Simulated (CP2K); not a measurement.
# CH2BCl2F (SMILES FB(Cl)CCl): GFN1-xTB

What is the energy change on altering one bond length of CH2BCl2F at GFN1-xTB? 

Program for the calculation: CP2K 2026.2.

1 further run of the same task is left out (set aside as unsound or not needed).

**1. The molecule**

The species is CH2BCl2F (7 atoms), meant as a singlet with charge 0. SMILES: `FB(Cl)CCl`. The shape is that of a PBE0-D4/def2-TZVP optimisation. This is one conformer, not always the lowest.

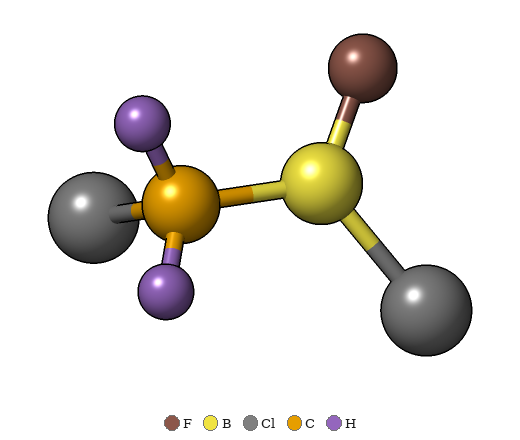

The structure, seen from a chosen angle (fluorine brown, boron yellow, chlorine grey, carbon amber, hydrogen purple).

**2. The energy at GFN1-xTB**

The input, molecule.xyz:

```xyz
7

F      1.449400    -0.768200     1.018700
B      0.354900    -0.746900     0.290100
Cl    -0.248500    -2.263700    -0.333500
C     -0.356700     0.616100    -0.021200
Cl     0.484700     1.203800    -1.493400
H     -0.209600     1.364300     0.756900
H     -1.413000     0.526600    -0.263300
```

The input, calc.inp:

```
&FORCE_EVAL
   METHOD QUICKSTEP
   &DFT
      CHARGE 0
      MULTIPLICITY 1
      # Quickstep
      &QS
         METHOD XTB
         EPS_DEFAULT 1.0E-10
         &XTB
            GFN_TYPE 1
            CHECK_ATOMIC_CHARGES F
         &END XTB
      &END QS
      # no periodic images
      &POISSON
         PERIODIC NONE
         POISSON_SOLVER ANALYTIC
      &END POISSON
      # self-consistent field
      &SCF
         SCF_GUESS ATOMIC
         EPS_SCF 1.0E-06
         MAX_SCF 50
         &OT ON
            MINIMIZER DIIS
            PRECONDITIONER FULL_ALL
         &END OT
         &OUTER_SCF
            EPS_SCF 1.0E-06
            MAX_SCF 8
         &END OUTER_SCF
      &END SCF
      &PRINT
         &MOMENTS
            PERIODIC F
            REFERENCE COM
            MAX_MOMENT 1
         &END MOMENTS
         &MO_CUBES
            NLUMO 5
            NHOMO -1
            WRITE_CUBE F
         &END MO_CUBES
         &HIRSHFELD OFF
         &END HIRSHFELD
      &END PRINT
   &END DFT
   # atoms, cell and kinds
   &SUBSYS
      &CELL
         ABC [angstrom] 14.9 15.6 14.5
         PERIODIC NONE
      &END CELL
      &TOPOLOGY
         COORD_FILE_NAME molecule.xyz
         COORD_FILE_FORMAT XYZ
         &CENTER_COORDINATES
         &END CENTER_COORDINATES
      &END TOPOLOGY
   &END SUBSYS
&END FORCE_EVAL

&GLOBAL
   PROJECT_NAME calc
   RUN_TYPE ENERGY
   PRINT_LEVEL MEDIUM
&END GLOBAL
```

Command:

```sh
OMP_NUM_THREADS=1 cp2k.psmp -i calc.inp > calc.out 2>&1
```

What it wrote:

```text
CP2K| version string:                                       CP2K version 2026.2
[...]
 GLOBAL| Method name                                                        CP2K
[...]
 GLOBAL| Run type                                                         ENERGY
[...]
                             - Atoms:                                          7
[...]
                             - Spherical basis functions:                     34
[...]
 Number of electrons:                                                         30
[...]
     1 OT DIIS     0.15E+00    0.0     0.06353488       -18.2532908723 -1.83E+01
[...]
    11 OT DIIS     0.15E+00    0.0     0.00000030       -18.3256149812 -4.34E-11
  *** SCF run converged in    11 steps ***
[...]
 TB_DIPOLE| Moment [Debye]         -1.44775814       0.73250085       0.55934405
 TB_DIPOLE| Derivative [a.u.]       0.00000000       0.00000000       0.00000000
[...]
 ENERGY| Total FORCE_EVAL ( QS ) energy [hartree]            -18.325614981151485
[...]
```

It took 1.2 s on 1 thread of AMD EPYC 7R32 (Zen 2), shared host; peak memory 0.19 GiB.

**3. The distorted shape**

The input, molecule.xyz:

```xyz
7

F      1.766298    -0.741349     1.091332
B      0.671798    -0.720049     0.362732
Cl     0.068398    -2.236849    -0.260868
C     -0.039802     0.642951     0.051432
Cl     0.801598     1.230651    -1.420768
H      0.107298     1.391151     0.829532
H     -1.413000     0.526600    -0.263300
```

The input, run.inp:

```
&GLOBAL
  PROJECT run
  RUN_TYPE ENERGY
  PRINT_LEVEL MEDIUM
&END

&FORCE_EVAL
  METHOD QUICKSTEP
  &DFT
    CHARGE 0
    MULTIPLICITY 1
    &QS
      METHOD XTB
      EPS_DEFAULT 1.0E-10
      &XTB
        GFN_TYPE 1
        CHECK_ATOMIC_CHARGES F
      &END
    &END
    &POISSON
      PERIODIC NONE
      POISSON_SOLVER ANALYTIC
    &END
    &SCF
      SCF_GUESS ATOMIC
      EPS_SCF 1.0E-06
      MAX_SCF 50
      &OT ON
        MINIMIZER DIIS
        PRECONDITIONER FULL_ALL
      &END
      &OUTER_SCF
        EPS_SCF 1.0E-06
        MAX_SCF 8
      &END
    &END
    &PRINT
      &MOMENTS
        PERIODIC F
        REFERENCE COM
        MAX_MOMENT 1
      &END
      &MO_CUBES
        NLUMO 5
        NHOMO -1
        WRITE_CUBE F
      &END
      &HIRSHFELD OFF
      &END
    &END
  &END
  &SUBSYS
    &CELL
      ABC [angstrom] 15.2 15.6 14.5
      PERIODIC NONE
    &END
    &TOPOLOGY
      COORD_FILE_NAME molecule.xyz
      COORD_FILE_FORMAT XYZ
      &CENTER_COORDINATES
      &END
    &END
  &END
&END
```

Command:

```sh
OMP_NUM_THREADS=1 cp2k.psmp -i run.inp > run.out 2>&1
```

What it wrote:

```text
CP2K| version string:                                       CP2K version 2026.2
[...]
 GLOBAL| Method name                                                        CP2K
[...]
 GLOBAL| Run type                                                         ENERGY
[...]
                             - Atoms:                                          7
[...]
                             - Spherical basis functions:                     34
[...]
 Number of electrons:                                                         30
[...]
     1 OT DIIS     0.15E+00    0.0     0.06454365       -18.2153790889 -1.82E+01
[...]
    11 OT DIIS     0.15E+00    0.0     0.00000035       -18.2892779827 -7.51E-11
  *** SCF run converged in    11 steps ***
[...]
 TB_DIPOLE| Moment [Debye]         -1.34279216       0.74548665       0.52649029
 TB_DIPOLE| Derivative [a.u.]       0.00000000       0.00000000       0.00000000
[...]
 ENERGY| Total FORCE_EVAL ( QS ) energy [hartree]            -18.289277982732486
[...]
```

Run time: 1.2 s. Hardware: 1 thread of AMD EPYC 7R32 (Zen 2), shared host; peak memory 0.2 GiB.

**4. Summary of results**

At GFN1-xTB:

| quantity | value |
| --- | --- |
| first shape: total energy | -18.32561 Eh |
| first shape: dipole moment (from atomic charges alone) | 1.72 D |
| first shape: HOMO energy | -12.37 eV |
| first shape: dispersion energy | -6.44 kJ/mol |
| distorted shape: total energy | -18.28928 Eh |
| distorted shape: dipole moment (from atomic charges alone) | 1.62 D |
| distorted shape: HOMO energy | -12.37 eV |
| distorted shape: dispersion energy | -6.73 kJ/mol |
| energy change with the C4–H7 bond stretched from 1.087 to 1.414 Å | 0.989 eV |

In words: With the C4–H7 bond stretched from 1.087 to 1.414 Å the energy rises by 0.99 eV (22.8 kcal/mol). The first shape isn't relaxed at this level, so the change isn't measured from a minimum. The dipole (first shape) comes from point charges on the atoms alone, without atomic dipoles, so it is partial. The dipole (distorted shape) comes from point charges on the atoms alone, without atomic dipoles, so it is partial.
